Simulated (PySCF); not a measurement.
# NClO (nitrosyl chloride): r2SCAN/STO-6G

What is the vertical ionisation energy of NClO (nitrosyl chloride) at r2SCAN/STO-6G? The job is set up through a Python script.

The results are computed with PySCF 2.14.0.

19 further runs of the same task are left out: 8 that didn't finish, 11 set aside as unsound or not needed.

## Step 1: Starting point

NClO has 3 atoms, charge 0, and is taken as a singlet. SMILES: `O=NCl`. Geometry: relaxed at GFN2-xTB.

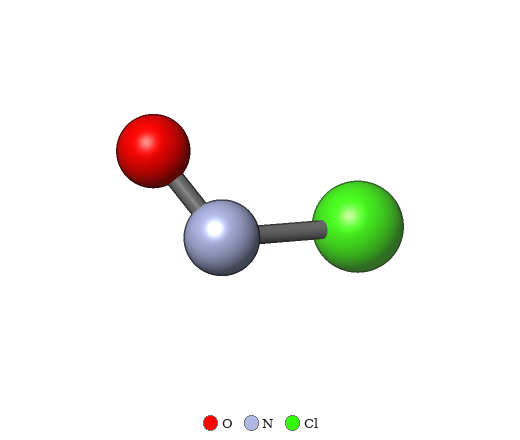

The structure, seen from a chosen angle (oxygen red, nitrogen light blue, chlorine green).

## Step 2: The energy at r2SCAN/STO-6G

input.py

```python
from pyscf import gto, dft

mol = gto.M(
    atom='''
O      1.881128    -0.616126     0.968768
N      0.011074    -1.041976    -0.105957
Cl    -1.892202     1.658121    -0.862811
''',
    max_memory=1860,
    unit='bohr',
    basis='sto-6g',
    verbose=3,
)

calc0 = dft.RKS(mol)
calc0.xc = 'r2scan'
calc0.conv_tol = 1e-10
calc0.grids.level = 5
calc0.kernel()
if not calc0.converged:
    calc0 = calc0.newton().run(calc0.mo_coeff, calc0.mo_occ)

e_final = calc0.e_tot
print('E = %.10f Eh' % e_final)
```

Command:

```
$ OMP_NUM_THREADS=1 python input.py
```

The program printed:

```text
converged SCF energy = -587.957721645831
E = -587.9577216458 Eh
```

Wall time 3.9 s (1 thread of AMD EPYC 7R43 (Zen 3), shared host); peak memory 0.19 GiB.

## Step 3: The doublet cation, same level

input.py

```python
from pyscf import gto, dft

system = gto.M(
    atom='''
O      1.881128    -0.616126     0.968768
N      0.011074    -1.041976    -0.105957
Cl    -1.892202     1.658121    -0.862811
''',
    verbose=3,
    spin=1,
    max_memory=1860,
    unit='bohr',
    charge=1,
    basis='sto-6g',
)

mf = dft.UKS(system)
mf.xc = 'r2scan'
mf.conv_tol = 1e-10
mf.grids.level = 5
mf.kernel()
if not mf.converged:
    mf = mf.newton().run(mf.mo_coeff, mf.mo_occ)

e_final = mf.e_tot
print('E = %.10f Eh' % e_final)
```

Command:

```
$ OMP_NUM_THREADS=1 python input.py
```

The program printed:

```text
WARN: HOMO -0.266235474038555 >= LUMO -0.266235474038556

converged SCF energy = -587.588226864157  <S^2> = 0.75743082  2S+1 = 2.0074171
E = -587.5882268642 Eh
```

Run time: 7.5 s. Hardware: 1 thread of AMD EPYC 7R43 (Zen 3), shared host; peak memory 0.21 GiB.

## Step 4: What came out

Level: r2SCAN/STO-6G.

```
                                          quantity          value
                        singlet NClO: total energy  -587.95772 Eh
                       singlet NClO: dipole moment         1.28 D
                         singlet NClO: HOMO energy       -5.08 eV
                         singlet NClO: LUMO energy       -2.39 eV
                       singlet NClO: HOMO–LUMO gap        2.69 eV
                      doublet cation: total energy  -587.58823 Eh
doublet cation: HOMO energy (highest over α and β)      -16.19 eV
 doublet cation: LUMO energy (lowest over α and β)      -14.90 eV
                              doublet cation: ⟨S²⟩          0.757
vertical ionisation energy (to the doublet cation)      10.054 eV
```

In words: Removing an electron at fixed nuclei costs 10.05 eV (232 kcal/mol). −ε(HOMO) before ionisation, 5.08 eV, is 4.97 eV below this ionisation energy. In a minimal basis such a difference can be off by several eV, whatever the method. Mulliken charges (singlet NClO) run from -0.10 on Cl3 to +0.10 on N2. Mulliken charges (doublet cation) run from +0.27 on O1 to +0.43 on Cl3; they depend strongly on the basis.
